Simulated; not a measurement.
# Molecular dynamics of GeSiNH₈Cl (part 1 of 5)

GeSiNH₈Cl, computed with RKS PBE0/def2-SVP.

It belongs to a series of runs on one base structure; here: dynamics from the highest image of the converged band. Figures and captions count atoms from 1; the log counts them from 0 in places.

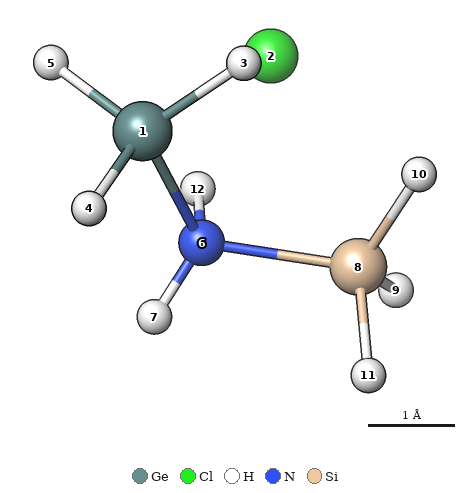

*The input geometry (ball-and-stick view, seen at a tilt; atoms are numbered from 1 in the order of the input). Sticks mark near contacts.*

Bond lengths as drawn: Ge–H 1.52 to 1.54 Å, Ge–N 1.94 Å, H–N 1.02 to 1.09 Å, H–Si 1.48 to 1.50 Å and N–Si 1.85 Å.

Input
```yaml
crystal:
  periodic: [false, false, false]
  atoms:
    - { symbol: Ge, position_ang: [-0.415808, 0.206308, -0.230686] }
    - { symbol: Cl, position_ang: [-0.273208, -1.036807, 2.751419] }
    - { symbol: H, position_ang: [0.471893, 1.224178, 0.473289] }
    - { symbol: H, position_ang: [-1.00727, 0.784857, -1.533468] }
    - { symbol: H, position_ang: [0.186348, -1.175452, -0.459112] }
    - { symbol: "N", position_ang: [-2.000474, -0.057309, 0.858519] }
    - { symbol: H, position_ang: [-2.837069, -0.27469, 0.309366] }
    - { symbol: Si, position_ang: [-2.299064, 1.15004, 2.223257] }
    - { symbol: H, position_ang: [-2.916889, 0.446731, 3.369685] }
    - { symbol: H, position_ang: [-1.084611, 1.94656, 2.501833] }
    - { symbol: H, position_ang: [-3.325361, 2.054477, 1.606046] }
    - { symbol: H, position_ang: [-1.617386, -0.868794, 1.481951] }
basis:
  gaussian: { orbitals: def2-SVP }
hamiltonian:
  xc: pbe0
md:
  timestep: 0.5
  n_steps: 200
  ensemble: nve
  temperature: 300.0
  initial_velocities: maxwell_boltzmann
  seed: 5073
```

Hardware: 4 threads of Arm Neoverse N1, 60 GiB of memory available, shared host.

Command:
```bash
dft run input.yaml --threads 4 --pin off --max-ram 5120MiB --backend cpu --events-out ev --progress --plain --runs-dir out
```

Output
```
Engine: dft, aarch64-unknown-linux-gnu
Functional definition: PBE0
  parameter a = 0.25
  parameter kappa = 0.804
  parameter beta = 0.06672455060314922
  exchange = (1 - a)*pbe_x(kappa = kappa, mu = beta*pi^2/3) + a*exact_x
  correlation = pbe_c(beta = beta)
1285 factors; integrals over basis functions are off by at most 3.9e-4 eV
mean field evaluation 1: about -78504.8174 eV, gradient 4.2e1 eV
mean field evaluation 2: about -78502.1909 eV, gradient 5.4e1 eV
mean field evaluation 4: about -78508.1869 eV, gradient 2.1e0 eV
mean field evaluation 8: about -78508.2103 eV, gradient 1.2e-1 eV
mean field evaluation 16: about -78508.2103 eV, gradient 3.4e-5 eV
mean field -78508.21034032 eV, -2885.1235152304 hartree, gradient 3.4e-5 eV, S^2 0.000000; 0 other end points of the search recorded, 0 dependent functions left out
the calculation of the forces begins
reference -78508.21036932 eV, -2885.1235162964 hartree; 39, 39 occupied and 83, 83 virtual orbitals, 1285 factors
md step     0: t =     0.00 fs  T =   300.0 K  F+E_penalty+E_count = -78508.21034032 eV  E_kin = 0.387780 eV  conserved = -78507.82256032 eV  (25 SCF iters)
these checks for a lower state are left out or cut short: starts, cluster_reference, orbital_swaps, neighbouring_geometries, increment
1285 factors; integrals over basis functions are off by at most 3.8e-4 eV
mean field -78508.20759354 eV, -2885.1234142883 hartree, gradient 7.2e-6 eV, S^2 0.000000; 0 other end points of the search recorded, 0 dependent functions left out
the calculation of the forces begins
reference -78508.20762254 eV, -2885.1234153539 hartree; 39, 39 occupied and 83, 83 virtual orbitals, 1285 factors
md step     1: t =     0.50 fs  T =   297.9 K  F+E_penalty+E_count = -78508.20759354 eV  E_kin = 0.385048 eV  conserved = -78507.82254522 eV  (23 SCF iters)
[... from here on the SCF iterations and repeated set-up lines of each step are left out, up to the last step ...]
md step     2: t =     1.00 fs  T =   291.7 K  F+E_penalty+E_count = -78508.19948446 eV  E_kin = 0.376989 eV  conserved = -78507.82249541 eV  (23 SCF iters)
md step     3: t =     1.50 fs  T =   281.9 K  F+E_penalty+E_count = -78508.18681067 eV  E_kin = 0.364391 eV  conserved = -78507.82241972 eV  (23 SCF iters)
md step     4: t =     2.00 fs  T =   269.6 K  F+E_penalty+E_count = -78508.17077912 eV  E_kin = 0.348449 eV  conserved = -78507.82232993 eV  (23 SCF iters)
md step     5: t =     2.50 fs  T =   255.7 K  F+E_penalty+E_count = -78508.15281741 eV  E_kin = 0.330577 eV  conserved = -78507.82223991 eV  (23 SCF iters)
md step     6: t =     3.00 fs  T =   241.5 K  F+E_penalty+E_count = -78508.13436154 eV  E_kin = 0.312200 eV  conserved = -78507.82216169 eV  (23 SCF iters)
md step     7: t =     3.50 fs  T =   227.9 K  F+E_penalty+E_count = -78508.11666039 eV  E_kin = 0.294556 eV  conserved = -78507.82210474 eV  (23 SCF iters)
md step     8: t =     4.00 fs  T =   215.5 K  F+E_penalty+E_count = -78508.10062405 eV  E_kin = 0.278550 eV  conserved = -78507.82207454 eV  (23 SCF iters)
md step     9: t =     4.50 fs  T =   204.8 K  F+E_penalty+E_count = -78508.08673864 eV  E_kin = 0.264667 eV  conserved = -78507.82207151 eV  (23 SCF iters)
md step    10: t =     5.00 fs  T =   195.7 K  F+E_penalty+E_count = -78508.07505699 eV  E_kin = 0.252965 eV  conserved = -78507.82209204 eV  (23 SCF iters)
md step    11: t =     5.50 fs  T =   188.1 K  F+E_penalty+E_count = -78508.06525546 eV  E_kin = 0.243126 eV  conserved = -78507.82212974 eV  (23 SCF iters)
md step    12: t =     6.00 fs  T =   181.5 K  F+E_penalty+E_count = -78508.05673753 eV  E_kin = 0.234562 eV  conserved = -78507.82217596 eV  (23 SCF iters)
md step    13: t =     6.50 fs  T =   175.3 K  F+E_penalty+E_count = -78508.04876556 eV  E_kin = 0.226543 eV  conserved = -78507.82222274 eV  (25 SCF iters)
md step    14: t =     7.00 fs  T =   168.9 K  F+E_penalty+E_count = -78508.04059594 eV  E_kin = 0.218334 eV  conserved = -78507.82226224 eV  (24 SCF iters)
md step    15: t =     7.50 fs  T =   161.9 K  F+E_penalty+E_count = -78508.03160855 eV  E_kin = 0.209322 eV  conserved = -78507.82228656 eV  (25 SCF iters)
md step    16: t =     8.00 fs  T =   154.1 K  F+E_penalty+E_count = -78508.02142461 eV  E_kin = 0.199134 eV  conserved = -78507.82229069 eV  (25 SCF iters)
md step    17: t =     8.50 fs  T =   145.2 K  F+E_penalty+E_count = -78508.00999648 eV  E_kin = 0.187725 eV  conserved = -78507.82227103 eV  (25 SCF iters)
md step    18: t =     9.00 fs  T =   135.7 K  F+E_penalty+E_count = -78507.99766416 eV  E_kin = 0.175437 eV  conserved = -78507.82222680 eV  (24 SCF iters)
md step    19: t =     9.50 fs  T =   126.1 K  F+E_penalty+E_count = -78507.98515989 eV  E_kin = 0.162998 eV  conserved = -78507.82216154 eV  (25 SCF iters)
md step    20: t =    10.00 fs  T =   117.2 K  F+E_penalty+E_count = -78507.97354409 eV  E_kin = 0.151460 eV  conserved = -78507.82208383 eV  (23 SCF iters)
md step    21: t =    10.50 fs  T =   109.9 K  F+E_penalty+E_count = -78507.96406516 eV  E_kin = 0.142059 eV  conserved = -78507.82200647 eV  (26 SCF iters)
md step    22: t =    11.00 fs  T =   105.2 K  F+E_penalty+E_count = -78507.95795452 eV  E_kin = 0.136010 eV  conserved = -78507.82194485 eV  (23 SCF iters)
md step    23: t =    11.50 fs  T =   103.9 K  F+E_penalty+E_count = -78507.95618817 eV  E_kin = 0.134275 eV  conserved = -78507.82191274 eV  (23 SCF iters)
md step    24: t =    12.00 fs  T =   106.3 K  F+E_penalty+E_count = -78507.95927006 eV  E_kin = 0.137351 eV  conserved = -78507.82191917 eV  (23 SCF iters)
md step    25: t =    12.50 fs  T =   112.3 K  F+E_penalty+E_count = -78507.96709338 eV  E_kin = 0.145128 eV  conserved = -78507.82196516 eV  (23 SCF iters)
md step    26: t =    13.00 fs  T =   121.4 K  F+E_penalty+E_count = -78507.97892538 eV  E_kin = 0.156882 eV  conserved = -78507.82204338 eV  (23 SCF iters)
md step    27: t =    13.50 fs  T =   132.6 K  F+E_penalty+E_count = -78507.99352513 eV  E_kin = 0.171386 eV  conserved = -78507.82213920 eV  (23 SCF iters)
md step    28: t =    14.00 fs  T =   144.8 K  F+E_penalty+E_count = -78508.00936940 eV  E_kin = 0.187135 eV  conserved = -78507.82223490 eV  (23 SCF iters)
md step    29: t =    14.50 fs  T =   156.7 K  F+E_penalty+E_count = -78508.02492724 eV  E_kin = 0.202613 eV  conserved = -78507.82231410 eV  (25 SCF iters)
md step    30: t =    15.00 fs  T =   167.5 K  F+E_penalty+E_count = -78508.03891646 eV  E_kin = 0.216551 eV  conserved = -78507.82236591 eV  (25 SCF iters)
md step    31: t =    15.50 fs  T =   176.5 K  F+E_penalty+E_count = -78508.05048427 eV  E_kin = 0.228099 eV  conserved = -78507.82238531 eV  (24 SCF iters)
md step    32: t =    16.00 fs  T =   183.3 K  F+E_penalty+E_count = -78508.05928750 eV  E_kin = 0.236913 eV  conserved = -78507.82237464 eV  (25 SCF iters)
md step    33: t =    16.50 fs  T =   188.1 K  F+E_penalty+E_count = -78508.06546643 eV  E_kin = 0.243127 eV  conserved = -78507.82233984 eV  (24 SCF iters)
md step    34: t =    17.00 fs  T =   191.3 K  F+E_penalty+E_count = -78508.06954352 eV  E_kin = 0.247252 eV  conserved = -78507.82229123 eV  (25 SCF iters)
md step    35: t =    17.50 fs  T =   193.4 K  F+E_penalty+E_count = -78508.07227056 eV  E_kin = 0.250032 eV  conserved = -78507.82223880 eV  (25 SCF iters)
md step    36: t =    18.00 fs  T =   195.2 K  F+E_penalty+E_count = -78508.07446751 eV  E_kin = 0.252276 eV  conserved = -78507.82219182 eV  (24 SCF iters)
md step    37: t =    18.50 fs  T =   197.1 K  F+E_penalty+E_count = -78508.07687513 eV  E_kin = 0.254718 eV  conserved = -78507.82215729 eV  (24 SCF iters)
md step    38: t =    19.00 fs  T =   199.5 K  F+E_penalty+E_count = -78508.08004131 eV  E_kin = 0.257902 eV  conserved = -78507.82213974 eV  (24 SCF iters)
md step    39: t =    19.50 fs  T =   202.8 K  F+E_penalty+E_count = -78508.08424803 eV  E_kin = 0.262107 eV  conserved = -78507.82214055 eV  (24 SCF iters)
md step    40: t =    20.00 fs  T =   206.8 K  F+E_penalty+E_count = -78508.08948226 eV  E_kin = 0.267323 eV  conserved = -78507.82215917 eV  (25 SCF iters)
md step    41: t =    20.50 fs  T =   211.4 K  F+E_penalty+E_count = -78508.09544455 eV  E_kin = 0.273251 eV  conserved = -78507.82219322 eV  (25 SCF iters)
md step    42: t =    21.00 fs  T =   216.1 K  F+E_penalty+E_count = -78508.10159033 eV  E_kin = 0.279352 eV  conserved = -78507.82223836 eV  (24 SCF iters)
md step    43: t =    21.50 fs  T =   220.4 K  F+E_penalty+E_count = -78508.10719884 eV  E_kin = 0.284910 eV  conserved = -78507.82228889 eV  (26 SCF iters)
md step    44: t =    22.00 fs  T =   223.7 K  F+E_penalty+E_count = -78508.11146352 eV  E_kin = 0.289125 eV  conserved = -78507.82233848 eV  (24 SCF iters)
md step    45: t =    22.50 fs  T =   225.3 K  F+E_penalty+E_count = -78508.11359607 eV  E_kin = 0.291216 eV  conserved = -78507.82237973 eV  (23 SCF iters)
md step    46: t =    23.00 fs  T =   224.8 K  F+E_penalty+E_count = -78508.11294130 eV  E_kin = 0.290535 eV  conserved = -78507.82240664 eV  (23 SCF iters)
md step    47: t =    23.50 fs  T =   221.8 K  F+E_penalty+E_count = -78508.10908396 eV  E_kin = 0.286671 eV  conserved = -78507.82241254 eV  (23 SCF iters)
md step    48: t =    24.00 fs  T =   216.3 K  F+E_penalty+E_count = -78508.10194416 eV  E_kin = 0.279550 eV  conserved = -78507.82239407 eV  (24 SCF iters)
md step    49: t =    24.50 fs  T =   208.5 K  F+E_penalty+E_count = -78508.09183287 eV  E_kin = 0.269482 eV  conserved = -78507.82235059 eV  (23 SCF iters)
md step    50: t =    25.00 fs  T =   199.0 K  F+E_penalty+E_count = -78508.07945647 eV  E_kin = 0.257171 eV  conserved = -78507.82228563 eV  (23 SCF iters)
md step    51: t =    25.50 fs  T =   188.5 K  F+E_penalty+E_count = -78508.06585508 eV  E_kin = 0.243647 eV  conserved = -78507.82220759 eV  (24 SCF iters)
md step    52: t =    26.00 fs  T =   178.0 K  F+E_penalty+E_count = -78508.05227149 eV  E_kin = 0.230144 eV  conserved = -78507.82212779 eV  (25 SCF iters)
md step    53: t =    26.50 fs  T =   168.6 K  F+E_penalty+E_count = -78508.03996881 eV  E_kin = 0.217910 eV  conserved = -78507.82205928 eV  (23 SCF iters)
md step    54: t =    27.00 fs  T =   160.9 K  F+E_penalty+E_count = -78508.03002633 eV  E_kin = 0.208012 eV  conserved = -78507.82201394 eV  (23 SCF iters)
md step    55: t =    27.50 fs  T =   155.6 K  F+E_penalty+E_count = -78508.02315783 eV  E_kin = 0.201159 eV  conserved = -78507.82199889 eV  (23 SCF iters)
md step    56: t =    28.00 fs  T =   152.9 K  F+E_penalty+E_count = -78508.01959858 eV  E_kin = 0.197583 eV  conserved = -78507.82201538 eV  (23 SCF iters)
md step    57: t =    28.50 fs  T =   152.4 K  F+E_penalty+E_count = -78508.01908860 eV  E_kin = 0.197031 eV  conserved = -78507.82205778 eV  (24 SCF iters)
md step    58: t =    29.00 fs  T =   153.8 K  F+E_penalty+E_count = -78508.02095952 eV  E_kin = 0.198845 eV  conserved = -78507.82211501 eV  (24 SCF iters)
md step    59: t =    29.50 fs  T =   156.4 K  F+E_penalty+E_count = -78508.02430282 eV  E_kin = 0.202129 eV  conserved = -78507.82217431 eV  (24 SCF iters)
md step    60: t =    30.00 fs  T =   159.3 K  F+E_penalty+E_count = -78508.02817290 eV  E_kin = 0.205950 eV  conserved = -78507.82222330 eV  (24 SCF iters)
md step    61: t =    30.50 fs  T =   162.1 K  F+E_penalty+E_count = -78508.03177879 eV  E_kin = 0.209525 eV  conserved = -78507.82225368 eV  (23 SCF iters)
md step    62: t =    31.00 fs  T =   164.3 K  F+E_penalty+E_count = -78508.03461943 eV  E_kin = 0.212357 eV  conserved = -78507.82226218 eV  (23 SCF iters)
md step    63: t =    31.50 fs  T =   165.8 K  F+E_penalty+E_count = -78508.03654112 eV  E_kin = 0.214292 eV  conserved = -78507.82224917 eV  (23 SCF iters)
md step    64: t =    32.00 fs  T =   166.7 K  F+E_penalty+E_count = -78508.03772180 eV  E_kin = 0.215501 eV  conserved = -78507.82222054 eV  (23 SCF iters)
md step    65: t =    32.50 fs  T =   167.4 K  F+E_penalty+E_count = -78508.03858988 eV  E_kin = 0.216406 eV  conserved = -78507.82218376 eV  (23 SCF iters)
md step    66: t =    33.00 fs  T =   168.3 K  F+E_penalty+E_count = -78508.03971097 eV  E_kin = 0.217565 eV  conserved = -78507.82214636 eV  (26 SCF iters)
md step    67: t =    33.50 fs  T =   169.9 K  F+E_penalty+E_count = -78508.04166707 eV  E_kin = 0.219552 eV  conserved = -78507.82211522 eV  (23 SCF iters)
md step    68: t =    34.00 fs  T =   172.4 K  F+E_penalty+E_count = -78508.04494765 eV  E_kin = 0.222852 eV  conserved = -78507.82209524 eV  (23 SCF iters)
md step    69: t =    34.50 fs  T =   176.2 K  F+E_penalty+E_count = -78508.04986860 eV  E_kin = 0.227779 eV  conserved = -78507.82208960 eV  (23 SCF iters)
md step    70: t =    35.00 fs  T =   181.4 K  F+E_penalty+E_count = -78508.05652213 eV  E_kin = 0.234423 eV  conserved = -78507.82209917 eV  (23 SCF iters)
md step    71: t =    35.50 fs  T =   187.7 K  F+E_penalty+E_count = -78508.06476039 eV  E_kin = 0.242637 eV  conserved = -78507.82212293 eV  (24 SCF iters)
md step    72: t =    36.00 fs  T =   195.0 K  F+E_penalty+E_count = -78508.07420879 eV  E_kin = 0.252050 eV  conserved = -78507.82215867 eV  (24 SCF iters)
md step    73: t =    36.50 fs  T =   202.8 K  F+E_penalty+E_count = -78508.08430394 eV  E_kin = 0.262101 eV  conserved = -78507.82220264 eV  (23 SCF iters)
md step    74: t =    37.00 fs  T =   210.5 K  F+E_penalty+E_count = -78508.09435351 eV  E_kin = 0.272104 eV  conserved = -78507.82225000 eV  (23 SCF iters)
md step    75: t =    37.50 fs  T =   217.6 K  F+E_penalty+E_count = -78508.10361210 eV  E_kin = 0.281317 eV  conserved = -78507.82229483 eV  (23 SCF iters)
md step    76: t =    38.00 fs  T =   223.6 K  F+E_penalty+E_count = -78508.11137042 eV  E_kin = 0.289038 eV  conserved = -78507.82233261 eV  (23 SCF iters)
md step    77: t =    38.50 fs  T =   228.0 K  F+E_penalty+E_count = -78508.11704170 eV  E_kin = 0.294684 eV  conserved = -78507.82235758 eV  (23 SCF iters)
md step    78: t =    39.00 fs  T =   230.4 K  F+E_penalty+E_count = -78508.12024524 eV  E_kin = 0.297879 eV  conserved = -78507.82236599 eV  (24 SCF iters)
md step    79: t =    39.50 fs  T =   230.9 K  F+E_penalty+E_count = -78508.12086467 eV  E_kin = 0.298509 eV  conserved = -78507.82235569 eV  (23 SCF iters)
md step    80: t =    40.00 fs  T =   229.6 K  F+E_penalty+E_count = -78508.11907427 eV  E_kin = 0.296746 eV  conserved = -78507.82232835 eV  (23 SCF iters)
md step    81: t =    40.50 fs  T =   226.7 K  F+E_penalty+E_count = -78508.11531775 eV  E_kin = 0.293030 eV  conserved = -78507.82228764 eV  (23 SCF iters)
md step    82: t =    41.00 fs  T =   222.8 K  F+E_penalty+E_count = -78508.11024468 eV  E_kin = 0.288004 eV  conserved = -78507.82224029 eV  (23 SCF iters)
md step    83: t =    41.50 fs  T =   218.5 K  F+E_penalty+E_count = -78508.10460708 eV  E_kin = 0.282413 eV  conserved = -78507.82219420 eV  (23 SCF iters)
md step    84: t =    42.00 fs  T =   214.3 K  F+E_penalty+E_count = -78508.09913621 eV  E_kin = 0.276979 eV  conserved = -78507.82215677 eV  (23 SCF iters)
md step    85: t =    42.50 fs  T =   210.7 K  F+E_penalty+E_count = -78508.09442325 eV  E_kin = 0.272289 eV  conserved = -78507.82213403 eV  (23 SCF iters)
md step    86: t =    43.00 fs  T =   207.9 K  F+E_penalty+E_count = -78508.09082648 eV  E_kin = 0.268698 eV  conserved = -78507.82212890 eV  (22 SCF iters)
md step    87: t =    43.50 fs  T =   206.0 K  F+E_penalty+E_count = -78508.08842677 eV  E_kin = 0.266286 eV  conserved = -78507.82214041 eV  (23 SCF iters)
md step    88: t =    44.00 fs  T =   204.9 K  F+E_penalty+E_count = -78508.08704227 eV  E_kin = 0.264878 eV  conserved = -78507.82216407 eV  (23 SCF iters)
md step    89: t =    44.50 fs  T =   204.3 K  F+E_penalty+E_count = -78508.08629936 eV  E_kin = 0.264107 eV  conserved = -78507.82219235 eV  (26 SCF iters)
md step    90: t =    45.00 fs  T =   203.9 K  F+E_penalty+E_count = -78508.08574597 eV  E_kin = 0.263528 eV  conserved = -78507.82221766 eV  (23 SCF iters)
md step    91: t =    45.50 fs  T =   203.3 K  F+E_penalty+E_count = -78508.08497614 eV  E_kin = 0.262743 eV  conserved = -78507.82223285 eV  (23 SCF iters)
md step    92: t =    46.00 fs  T =   202.3 K  F+E_penalty+E_count = -78508.08373998 eV  E_kin = 0.261506 eV  conserved = -78507.82223367 eV  (23 SCF iters)
md step    93: t =    46.50 fs  T =   201.0 K  F+E_penalty+E_count = -78508.08201144 eV  E_kin = 0.259792 eV  conserved = -78507.82221988 eV  (23 SCF iters)
md step    94: t =    47.00 fs  T =   199.4 K  F+E_penalty+E_count = -78508.07999964 eV  E_kin = 0.257806 eV  conserved = -78507.82219320 eV  (23 SCF iters)
md step    95: t =    47.50 fs  T =   198.0 K  F+E_penalty+E_count = -78508.07811314 eV  E_kin = 0.255954 eV  conserved = -78507.82215890 eV  (23 SCF iters)
md step    96: t =    48.00 fs  T =   197.1 K  F+E_penalty+E_count = -78508.07688256 eV  E_kin = 0.254759 eV  conserved = -78507.82212309 eV  (23 SCF iters)
md step    97: t =    48.50 fs  T =   197.1 K  F+E_penalty+E_count = -78508.07686783 eV  E_kin = 0.254776 eV  conserved = -78507.82209202 eV  (23 SCF iters)
md step    98: t =    49.00 fs  T =   198.4 K  F+E_penalty+E_count = -78508.07856537 eV  E_kin = 0.256495 eV  conserved = -78507.82206993 eV  (23 SCF iters)
md step    99: t =    49.50 fs  T =   201.4 K  F+E_penalty+E_count = -78508.08233503 eV  E_kin = 0.260274 eV  conserved = -78507.82206086 eV  (23 SCF iters)
md step   100: t =    50.00 fs  T =   206.0 K  F+E_penalty+E_count = -78508.08834550 eV  E_kin = 0.266281 eV  conserved = -78507.82206496 eV  (23 SCF iters)
md step   101: t =    50.50 fs  T =   212.3 K  F+E_penalty+E_count = -78508.09655491 eV  E_kin = 0.274472 eV  conserved = -78507.82208251 eV  (23 SCF iters)
md step   102: t =    51.00 fs  T =   220.2 K  F+E_penalty+E_count = -78508.10671272 eV  E_kin = 0.284601 eV  conserved = -78507.82211176 eV  (24 SCF iters)
md step   103: t =    51.50 fs  T =   229.2 K  F+E_penalty+E_count = -78508.11838959 eV  E_kin = 0.296240 eV  conserved = -78507.82214923 eV  (23 SCF iters)
md step   104: t =    52.00 fs  T =   238.9 K  F+E_penalty+E_count = -78508.13103087 eV  E_kin = 0.308840 eV  conserved = -78507.82219048 eV  (23 SCF iters)
md step   105: t =    52.50 fs  T =   249.0 K  F+E_penalty+E_count = -78508.14402714 eV  E_kin = 0.321798 eV  conserved = -78507.82222945 eV  (23 SCF iters)
md step   106: t =    53.00 fs  T =   258.8 K  F+E_penalty+E_count = -78508.15680031 eV  E_kin = 0.334538 eV  conserved = -78507.82226186 eV  (23 SCF iters)
md step   107: t =    53.50 fs  T =   268.1 K  F+E_penalty+E_count = -78508.16888399 eV  E_kin = 0.346601 eV  conserved = -78507.82228252 eV  (23 SCF iters)
md step   108: t =    54.00 fs  T =   276.7 K  F+E_penalty+E_count = -78508.17999584 eV  E_kin = 0.357707 eV  conserved = -78507.82228905 eV  (23 SCF iters)
md step   109: t =    54.50 fs  T =   284.5 K  F+E_penalty+E_count = -78508.19007535 eV  E_kin = 0.367794 eV  conserved = -78507.82228085 eV  (23 SCF iters)
md step   110: t =    55.00 fs  T =   291.7 K  F+E_penalty+E_count = -78508.19928217 eV  E_kin = 0.377021 eV  conserved = -78507.82226155 eV  (23 SCF iters)
md step   111: t =    55.50 fs  T =   298.4 K  F+E_penalty+E_count = -78508.20794284 eV  E_kin = 0.385706 eV  conserved = -78507.82223663 eV  (23 SCF iters)
```

Cost: the PBE0/def2-SVP dynamics run behind this (12 atoms in its input) took 14 min of wall time on 4 threads of Arm Neoverse N1. The machine was shared with other jobs. The program was a development build.
